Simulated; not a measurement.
## Run report: HfN3H7BrCl, nudged elastic band

System: HfN3H7BrCl.
Method: RKS PBE/def2-SVP.

It belongs to a series of runs on one base structure; here: band between the two ends. Figures and captions count atoms from 1; the log counts them from 0 in places.

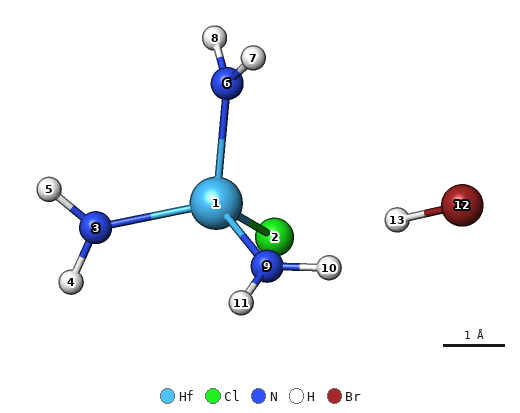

The starting structure (ball-and-stick view, seen at a tilt; atoms are numbered from 1 in the order of the input). Sticks mark near contacts.

### The input
```yaml
crystal:
  periodic: [false, false, false]
  atoms:
    - { symbol: Hf, position_ang: [0.092174, 0.062157, -0.034599] }
    - { symbol: Cl, position_ang: [0.125509, 0.108384, 2.414941] }
    - { symbol: "N", position_ang: [1.982576, -0.025539, -0.777208] }
    - { symbol: H, position_ang: [2.686086, -0.708517, -0.46796] }
    - { symbol: H, position_ang: [2.422087, 0.600021, -1.459794] }
    - { symbol: "N", position_ang: [-0.746835, 1.736033, -0.826596] }
    - { symbol: H, position_ang: [-1.532715, 1.794858, -1.482938] }
    - { symbol: H, position_ang: [-0.528139, 2.687795, -0.504329] }
    - { symbol: "N", position_ang: [-0.913941, -1.534485, -0.781185] }
    - { symbol: H, position_ang: [-1.868348, -1.750114, -0.46027] }
    - { symbol: H, position_ang: [-0.610655, -2.266075, -1.432752] }
    - { symbol: Br, position_ang: [-3.450195, -0.479205, 1.908534] }
    - { symbol: H, position_ang: [-2.086105, -0.225313, 2.377056] }
basis:
  gaussian: { orbitals: def2-SVP }
hamiltonian:
  xc: pbe
neb:
  order_check: false
  images: 5
  f_tol: 0.05
  max_iterations: 60
  final_atoms:
    - { symbol: Hf, position_ang: [-0.60905446, -0.2915738, -0.22024222] }
    - { symbol: Cl, position_ang: [0.38274372, 1.64229254, 2.77019262] }
    - { symbol: "N", position_ang: [1.39658138, -0.40706973, 0.06289689] }
    - { symbol: H, position_ang: [2.10446283, -0.98157088, -0.40546622] }
    - { symbol: H, position_ang: [1.84266399, 0.13263618, 0.81759824] }
    - { symbol: "N", position_ang: [-1.05612905, 1.53442671, -0.99082151] }
    - { symbol: H, position_ang: [-2.01971916, 1.86635651, -1.12957391] }
    - { symbol: H, position_ang: [-0.41773028, 2.31526659, -1.17816697] }
    - { symbol: "N", position_ang: [-1.05308796, -1.61694637, -1.69088589] }
    - { symbol: H, position_ang: [-1.00734735, -2.63707845, -1.56884063] }
    - { symbol: H, position_ang: [-1.37140083, -1.41951635, -2.64547714] }
    - { symbol: Br, position_ang: [-2.02320002, -0.88447814, 1.89928254] }
    - { symbol: H, position_ang: [-0.59728381, 0.74725518, 2.75240421] }
  initial_path:
    images:
      - { positions_ang: [[0.092174, 0.062157, -0.034599], [0.125509, 0.108384, 2.414941], [1.982576, -0.025539, -0.777208], [2.686086, -0.708517, -0.46796], [2.422087, 0.600021, -1.459794], [-0.746835, 1.736033, -0.826596], [-1.532715, 1.794858, -1.482938], [-0.528139, 2.687795, -0.504329], [-0.913941, -1.534485, -0.781185], [-1.868348, -1.750114, -0.46027], [-0.610655, -2.266075, -1.432752], [-3.450195, -0.479205, 1.908534], [-2.086105, -0.225313, 2.377056]] }
      - { positions_ang: [[0.06087508, 0.04070864, -0.02144533], [0.0694484, 0.07669041, 2.56813668], [2.01921477, -0.02483436, -0.75184686], [2.65259975, -0.78783924, -0.60191522], [2.48267712, 0.69649634, -1.26355447], [-0.83685751, 1.75928031, -0.80285404], [-1.69957363, 1.78240624, -1.33940743], [-0.5146822, 2.69910893, -0.61067675], [-0.95831339, -1.62327292, -0.76623361], [-1.77782828, -1.96975448, -0.32831786], [-0.74012148, -2.19601261, -1.54319763], [-3.25407375, -0.31063533, 1.57569052], [-1.93186589, -0.14234193, 2.35852199]] }
      - { positions_ang: [[0.02957617, 0.01926028, -0.00829165], [0.01338779, 0.04499682, 2.72133237], [2.05585354, -0.02412972, -0.72648572], [2.61911351, -0.86716148, -0.73587043], [2.54326725, 0.79297168, -1.06731495], [-0.92688003, 1.78252762, -0.77911209], [-1.86643227, 1.76995447, -1.19587685], [-0.50122541, 2.71042285, -0.7170245], [-1.00268578, -1.71206083, -0.75128222], [-1.68730855, -2.18939496, -0.19636572], [-0.86958795, -2.12595021, -1.65364325], [-3.05795249, -0.14206565, 1.24284704], [-1.77762678, -0.05937087, 2.33998798]] }
      - { positions_ang: [[-0.00172275, -0.00218808, 0.00486202], [-0.04267281, 0.01330323, 2.87452805], [2.09249231, -0.02342508, -0.70112458], [2.58562726, -0.94648371, -0.86982565], [2.60385737, 0.88944702, -0.87107542], [-1.01690254, 1.80577493, -0.75537013], [-2.0332909, 1.75750271, -1.05234628], [-0.48776861, 2.72173678, -0.82337225], [-1.04705816, -1.80084875, -0.73633083], [-1.59678883, -2.40903544, -0.06441358], [-0.99905443, -2.05588782, -1.76408888], [-2.86183124, 0.02650402, 0.91000355], [-1.62338767, 0.0236002, 2.32145397]] }
      - { positions_ang: [[-0.20416665, -0.09864999, -0.07017273], [0.0991327, 0.55629966, 2.83974957], [1.860522, -0.15130663, -0.44645076], [2.42523912, -0.95817944, -0.71503917], [2.35012624, 0.63717674, -0.3081842], [-1.02997804, 1.71532553, -0.83385392], [-2.02876699, 1.79378731, -1.07808882], [-0.4644225, 2.58624671, -0.94163716], [-1.0490681, -1.73954796, -1.05451585], [-1.40030834, -2.48504978, -0.56588926], [-1.12316989, -1.84376399, -2.05788497], [-2.5822875, -0.2771567, 1.23976322], [-1.28135305, 0.26481853, 2.46510405]] }
      - { positions_ang: [[-0.40661056, -0.19511189, -0.14520748], [0.24093821, 1.0992961, 2.8049711], [1.62855169, -0.27918818, -0.19177693], [2.26485097, -0.96987516, -0.5602527], [2.09639512, 0.38490646, 0.25470702], [-1.04305354, 1.62487612, -0.91233772], [-2.02424307, 1.83007191, -1.10383137], [-0.44107639, 2.45075665, -1.05990207], [-1.05107803, -1.67824717, -1.37270087], [-1.20382784, -2.56106411, -1.06736495], [-1.24728536, -1.63164017, -2.35168106], [-2.30274376, -0.58081742, 1.56952288], [-0.93931843, 0.50603685, 2.60875413]] }
      - { positions_ang: [[-0.60905446, -0.2915738, -0.22024222], [0.38274372, 1.64229254, 2.77019262], [1.39658138, -0.40706973, 0.06289689], [2.10446283, -0.98157088, -0.40546622], [1.84266399, 0.13263618, 0.81759824], [-1.05612905, 1.53442671, -0.99082151], [-2.01971916, 1.86635651, -1.12957391], [-0.41773028, 2.31526659, -1.17816697], [-1.05308796, -1.61694637, -1.69088589], [-1.00734735, -2.63707845, -1.56884063], [-1.37140083, -1.41951635, -2.64547714], [-2.02320002, -0.88447814, 1.89928254], [-0.59728381, 0.74725518, 2.75240421]] }
```

Hardware: 4 threads of Arm Neoverse V2, 24 GiB of memory available, shared host.

Command:
```bash
dft run input.yaml --threads 4 --pin off --max-ram 5120MiB --backend cpu --events-out ev --progress --plain --runs-dir out
```

### Log
```
Engine: dft, aarch64-unknown-linux-gnu
Functional definition: PBE
  parameter kappa = 0.804
  parameter beta = 0.06672455060314922
  exchange = pbe_x(kappa = kappa, mu = beta*pi^2/3)
  correlation = pbe_c(beta = beta)
1776 factors; their error is unknown
mean field evaluation 1: about -88403.9768 eV, gradient 1.1e2 eV
mean field evaluation 2: about -88232.9259 eV, gradient 2.6e2 eV
mean field evaluation 4: about -88428.1774 eV, gradient 2.0e1 eV
mean field evaluation 8: about -88429.3017 eV, gradient 2.5e-1 eV
mean field evaluation 16: about -88429.1488 eV, gradient 4.3e-3 eV
mean field -88429.14881797 eV, -3249.7112796304 hartree, gradient 2.3e-5 eV, S^2 0.000000; 0 other end points of the search recorded, 0 dependent functions left out
the calculation of the forces begins
reference -88429.14890550 eV, -3249.7112828471 hartree; 46, 46 occupied and 113, 113 virtual orbitals, 1776 factors
1776 factors; their error is unknown
mean field evaluation 32: about -88429.2732 eV, gradient 1.1e-1 eV
mean field -88429.12283647 eV, -3249.7103248281 hartree, gradient 2.1e-5 eV, S^2 0.000000; 0 other end points of the search recorded, 0 dependent functions left out
[... from here on the field's lines of each further geometry are left out, up to the last ...]
NEB iter   1: max|band force component| = 4.236e0 eV/Å  barrier→ = 2.4878 eV  barrier← = 2.4618 eV  Δτ_max = 0.2000 Å  (230 SCF iters)
NEB iter   2: max|band force component| = 1.753e0 eV/Å  barrier→ = 0.9803 eV  barrier← = 0.9543 eV  Δτ_max = 0.2000 Å  (177 SCF iters)
NEB iter   3: max|band force component| = 1.206e0 eV/Å  barrier→ = 0.6801 eV  barrier← = 0.6542 eV  Δτ_max = 0.1967 Å  (176 SCF iters)
NEB iter   4: max|band force component| = 9.001e-1 eV/Å  barrier→ = 0.5395 eV  barrier← = 0.5135 eV  Δτ_max = 0.2000 Å  (172 SCF iters)
NEB iter   5: max|band force component| = 5.414e-1 eV/Å  barrier→ = 0.4550 eV  barrier← = 0.4290 eV  Δτ_max = 0.2000 Å  (167 SCF iters)
NEB iter   6: max|band force component| = 2.730e-1 eV/Å  barrier→ = 0.3133 eV  barrier← = 0.2873 eV  CI = image 3  Δτ_max = 0.1977 Å  (164 SCF iters)
NEB iter   7: max|band force component| = 4.960e-1 eV/Å  barrier→ = 0.2646 eV  barrier← = 0.2386 eV  CI = image 3  Δτ_max = 0.0998 Å  (163 SCF iters)
NEB iter   8: max|band force component| = 2.580e-1 eV/Å  barrier→ = 0.2338 eV  barrier← = 0.2079 eV  CI = image 3  Δτ_max = 0.1004 Å  (154 SCF iters)
NEB iter   9: max|band force component| = 2.654e-1 eV/Å  barrier→ = 0.2125 eV  barrier← = 0.1866 eV  CI = image 3  Δτ_max = 0.0499 Å  (153 SCF iters)
NEB iter  10: max|band force component| = 2.238e-1 eV/Å  barrier→ = 0.2035 eV  barrier← = 0.1775 eV  CI = image 3  Δτ_max = 0.0501 Å  (155 SCF iters)
NEB iter  11: max|band force component| = 2.180e-1 eV/Å  barrier→ = 0.1965 eV  barrier← = 0.1705 eV  CI = image 3  Δτ_max = 0.0505 Å  (155 SCF iters)
NEB iter  12: max|band force component| = 1.138e-1 eV/Å  barrier→ = 0.1918 eV  barrier← = 0.1658 eV  CI = image 3  Δτ_max = 0.0499 Å  (156 SCF iters)
NEB iter  13: max|band force component| = 2.067e-1 eV/Å  barrier→ = 0.1886 eV  barrier← = 0.1626 eV  CI = image 3  Δτ_max = 0.0250 Å  (154 SCF iters)
NEB iter  14: max|band force component| = 9.677e-2 eV/Å  barrier→ = 0.1877 eV  barrier← = 0.1617 eV  CI = image 3  Δτ_max = 0.0504 Å  (156 SCF iters)
NEB iter  15: max|band force component| = 2.488e-1 eV/Å  barrier→ = 0.1875 eV  barrier← = 0.1615 eV  CI = image 3  Δτ_max = 0.0250 Å  (154 SCF iters)
NEB iter  16: max|band force component| = 6.871e-2 eV/Å  barrier→ = 0.1873 eV  barrier← = 0.1614 eV  CI = image 3  Δτ_max = 0.0499 Å  (155 SCF iters)
NEB iter  17: max|band force component| = 5.645e-2 eV/Å  barrier→ = 0.1873 eV  barrier← = 0.1613 eV  CI = image 3  Δτ_max = 0.0499 Å  (158 SCF iters)
the calculation of the forces begins
reference -88429.08658743 eV, -3249.7089927003 hartree; 46, 46 occupied and 113, 113 virtual orbitals, 1776 factors
1776 factors; their error is unknown
mean field evaluation 896: about -88420.6019 eV, gradient 5.4e1 eV
mean field -88428.96146473 eV, -3249.7043945261 hartree, gradient 2.3e-5 eV, S^2 0.000000; 1 other end points of the search recorded, 0 dependent functions left out
the calculation of the forces begins
reference -88428.96155283 eV, -3249.7043977637 hartree; 46, 46 occupied and 113, 113 virtual orbitals, 1776 factors
NEB iter  18: max|band force component| = 4.528e-2 eV/Å  barrier→ = 0.1874 eV  barrier← = 0.1614 eV  CI = image 3  Δτ_max = 0.0000 Å  (425 SCF iters)
```

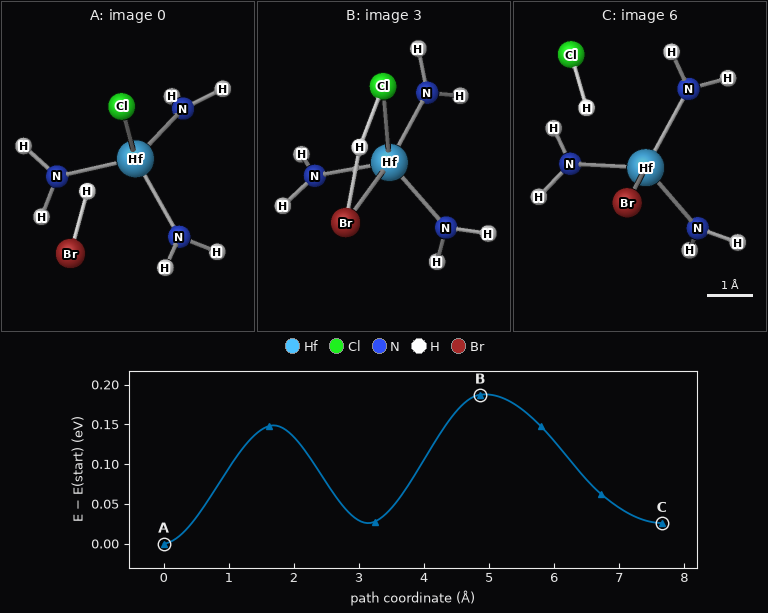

Images of the last band (counted from 0; ball-and-stick, seen at a tilt) above the energy along the path; the line is a cubic interpolation that uses the forces. The highest image is number 3, 0.187 eV above the start and 0.161 eV above the end (the climbing image); the end lies 0.026 eV above the start. A further maximum stands at image 1, 0.148 eV from the start, so the path isn't one elementary step. The path is 7.65 Å long. The band converged in 18 iterations.

```
Total energy: -88428.96155283 eV, -3249.7043977637 hartree
Atom 0 at    -0.393618    -0.042274     0.051663 Å, force     0.007187    -0.002083     0.000745 eV/Å
Atom 1 at     0.285347     0.360328     2.634185 Å, force     0.005988    -0.008218    -0.002938 eV/Å
Atom 2 at     1.621338    -0.056488    -0.264624 Å, force     0.008740     0.006522    -0.000391 eV/Å
Atom 3 at     2.109611    -0.639023    -0.953235 Å, force    -0.004931    -0.002495    -0.003760 eV/Å
Atom 4 at     2.324755     0.467103     0.271060 Å, force    -0.003668    -0.000072     0.002176 eV/Å
Atom 5 at    -0.972149     1.568858    -1.028726 Å, force    -0.002435     0.007149    -0.002957 eV/Å
Atom 6 at    -1.937361     1.922100    -1.017122 Å, force    -0.003442    -0.004140     0.002353 eV/Å
Atom 7 at    -0.397849     2.175861    -1.621438 Å, force     0.002895    -0.004710     0.001381 eV/Å
Atom 8 at    -0.905336    -1.655446    -1.072796 Å, force    -0.001778    -0.005213    -0.004790 eV/Å
Atom 9 at    -0.751872    -2.637025    -0.808513 Å, force     0.004024     0.001571     0.007265 eV/Å
Atom 10 at    -1.422927    -1.643159    -1.958299 Å, force    -0.001029     0.004112    -0.001107 eV/Å
Atom 11 at    -2.741654    -0.063819     1.695576 Å, force     0.003121     0.003936     0.002400 eV/Å
Atom 12 at    -1.246784     0.242984     2.545167 Å, force    -0.014673     0.003642    -0.000378 eV/Å
Dipole moment:     0.260017    -0.086765    -0.501388 e Å
this run last wrote the band of iteration 18 to [file]
```

### The last band as extended XYZ (Å, eV, eV/Å)
```
13
Properties=species:S:1:pos:R:3:forces:R:3 image=0 energy=-88429.14882
Hf    0.0922    0.0622   -0.0346   -0.0033  -0.0087   0.0100
Cl    0.1255    0.1084    2.4149    0.0038   0.0040  -0.0063
N     1.9826   -0.0255   -0.7772   -0.0221  -0.0103   0.0142
H     2.6861   -0.7085   -0.4680    0.0102  -0.0083   0.0030
H     2.4221    0.6000   -1.4598    0.0115   0.0156  -0.0184
N    -0.7468    1.7360   -0.8266    0.0050   0.0020   0.0082
H    -1.5327    1.7949   -1.4829   -0.0073  -0.0007  -0.0095
H    -0.5281    2.6878   -0.5043    0.0015   0.0070   0.0010
N    -0.9139   -1.5345   -0.7812    0.0242  -0.0078  -0.0225
H    -1.8683   -1.7501   -0.4603   -0.0159  -0.0010   0.0110
H    -0.6107   -2.2661   -1.4328   -0.0049   0.0117   0.0112
Br   -3.4502   -0.4792    1.9085    0.0204   0.0021   0.0047
H    -2.0861   -0.2253    2.3771   -0.0231  -0.0056  -0.0065
13
Properties=species:S:1:pos:R:3:forces:R:3 image=1 energy=-88429.00086
Hf    0.1140   -0.0305   -0.0628   -0.0043   0.0030  -0.0015
Cl    0.0767   -0.0044    2.3784   -0.0019  -0.0004  -0.0063
N     2.0374   -0.0001   -0.7294   -0.0034   0.0141   0.0052
H     2.5526   -0.8005   -1.1143    0.0063  -0.0075   0.0053
H     2.6638    0.8140   -0.7452    0.0048  -0.0058  -0.0196
N    -0.8222    1.6404   -0.7588   -0.0063  -0.0031   0.0003
H    -1.8048    1.6747   -1.0563    0.0047  -0.0020  -0.0088
H    -0.4311    2.5845   -0.8586    0.0038   0.0051   0.0132
N    -0.8118   -1.6959   -0.7749   -0.0019   0.0095   0.0284
H    -1.4684   -2.2808   -0.2431   -0.0084   0.0006  -0.0115
H    -0.8053   -2.0214   -1.7487    0.0083  -0.0079  -0.0084
Br   -3.5623    0.0211    1.8787    0.0046  -0.0018   0.0047
H    -2.1671    0.0991    2.3077   -0.0063  -0.0040  -0.0011
13
Properties=species:S:1:pos:R:3:forces:R:3 image=2 energy=-88429.12122
Hf    0.0013   -0.0293    0.0313    0.0169   0.0077   0.0129
Cl    0.0992   -0.0079    2.4937   -0.0098  -0.0160  -0.0148
N     1.9293   -0.0043   -0.5892   -0.0060  -0.0083  -0.0114
H     2.3906   -0.6331   -1.2536    0.0204  -0.0051  -0.0092
H     2.6314    0.6369   -0.1979    0.0183   0.0102  -0.0243
N    -0.8479    1.5796   -0.8773    0.0077   0.0119  -0.0002
H    -1.8087    1.8870   -0.6760   -0.0039  -0.0097   0.0115
H    -0.4295    2.2256   -1.5546    0.0005   0.0121   0.0229
N    -0.7909   -1.6796   -0.8553    0.0066   0.0263   0.0097
H    -0.7583   -2.6378   -0.4860    0.0274  -0.0192  -0.0188
H    -1.4287   -1.6635   -1.6594   -0.0222  -0.0375   0.0322
Br   -3.3655    0.1968    1.7216   -0.0278   0.0318  -0.0052
H    -2.0508    0.1296    2.3757   -0.0281  -0.0043  -0.0052
13
Properties=species:S:1:pos:R:3:forces:R:3 image=3 energy=-88428.96147
Hf   -0.3936   -0.0423    0.0517    0.0072  -0.0021   0.0007
Cl    0.2853    0.3603    2.6342    0.0060  -0.0082  -0.0029
N     1.6213   -0.0565   -0.2646    0.0087   0.0065  -0.0004
H     2.1096   -0.6390   -0.9532   -0.0049  -0.0025  -0.0038
H     2.3248    0.4671    0.2711   -0.0037  -0.0001   0.0022
N    -0.9721    1.5689   -1.0287   -0.0024   0.0071  -0.0030
H    -1.9374    1.9221   -1.0171   -0.0034  -0.0041   0.0024
H    -0.3978    2.1759   -1.6214    0.0029  -0.0047   0.0014
N    -0.9053   -1.6554   -1.0728   -0.0018  -0.0052  -0.0048
H    -0.7519   -2.6370   -0.8085    0.0040   0.0016   0.0073
H    -1.4229   -1.6432   -1.9583   -0.0010   0.0041  -0.0011
Br   -2.7417   -0.0638    1.6956    0.0031   0.0039   0.0024
H    -1.2468    0.2430    2.5452   -0.0147   0.0036  -0.0004
13
Properties=species:S:1:pos:R:3:forces:R:3 image=4 energy=-88429.00106
Hf   -0.4840   -0.0855    0.0121   -0.0044  -0.0032   0.0115
Cl    0.3021    0.8534    2.6351    0.0033   0.0489  -0.0006
N     1.5535   -0.1913   -0.1397    0.0132  -0.0057   0.0122
H     2.0453   -0.7166   -0.8712   -0.0174  -0.0102   0.0087
H     2.2544    0.2364    0.4768   -0.0229  -0.0211   0.0166
N    -0.9929    1.5800   -1.0144    0.0035   0.0151  -0.0185
H    -1.9614    1.9197   -1.0743   -0.0084  -0.0074  -0.0032
H    -0.3819    2.2239   -1.5270   -0.0013  -0.0006   0.0093
N    -0.9568   -1.5950   -1.2584   -0.0074  -0.0335  -0.0291
H    -0.8099   -2.5879   -1.0318    0.0016   0.0126  -0.0087
H    -1.4292   -1.5447   -2.1665   -0.0016   0.0252  -0.0164
Br   -2.5449   -0.4786    1.7730    0.0252  -0.0352   0.0073
H    -1.0228    0.3863    2.6592    0.0164   0.0151   0.0110
13
Properties=species:S:1:pos:R:3:forces:R:3 image=5 energy=-88429.08650
Hf   -0.5427   -0.1605   -0.0604   -0.0064  -0.0068  -0.0047
Cl    0.2503    1.3265    2.5909   -0.0011   0.0426  -0.0051
N     1.4905   -0.3230   -0.0305   -0.0064  -0.0085   0.0111
H     2.0539   -0.8632   -0.6956    0.0010  -0.0131   0.0142
H     2.1144    0.1120    0.6590   -0.0112  -0.0111   0.0116
N    -1.0268    1.5710   -1.0003   -0.0012   0.0008  -0.0028
H    -1.9916    1.9159   -1.0877   -0.0038  -0.0035  -0.0009
H    -0.3935    2.2766   -1.3917   -0.0024   0.0025   0.0094
N    -0.9977   -1.5611   -1.4507   -0.0048   0.0013  -0.0167
H    -0.8974   -2.5692   -1.2718   -0.0073   0.0019  -0.0169
H    -1.3925   -1.4340   -2.3875    0.0028   0.0070  -0.0145
Br   -2.2493   -0.8341    1.8758    0.0262  -0.0273   0.0104
H    -0.8463    0.5432    2.7234    0.0145   0.0143   0.0049
13
Properties=species:S:1:pos:R:3:forces:R:3 image=6 energy=-88429.12284
Hf   -0.6091   -0.2916   -0.2202   -0.0156  -0.0022   0.0128
Cl    0.3827    1.6423    2.7702   -0.0014   0.0008  -0.0015
N     1.3966   -0.4071    0.0629   -0.0025  -0.0050  -0.0058
H     2.1045   -0.9816   -0.4055    0.0052   0.0039   0.0010
H     1.8427    0.1326    0.8176    0.0021  -0.0013   0.0023
N    -1.0561    1.5344   -0.9908    0.0038  -0.0059   0.0004
H    -2.0197    1.8664   -1.1296    0.0018   0.0048  -0.0034
H    -0.4177    2.3153   -1.1782   -0.0026   0.0053   0.0013
N    -1.0531   -1.6169   -1.6909    0.0129  -0.0013  -0.0019
H    -1.0073   -2.6371   -1.5688   -0.0011  -0.0008  -0.0041
H    -1.3714   -1.4195   -2.6455   -0.0085  -0.0023   0.0035
Br   -2.0232   -0.8845    1.8993    0.0037   0.0025  -0.0086
H    -0.5973    0.7473    2.7524    0.0023   0.0015   0.0039
```

### Results in brief

| quantity | value |
| --- | --- |
| outcome | converged |
| highest image above the start | 0.187 eV |
| highest image above the end | 0.161 eV |
| wall time | 3.8 min (CPU time 14 min) |
| peak memory | 0.26 GiB |

Whether the highest image is a saddle point, and of what order, was not checked.
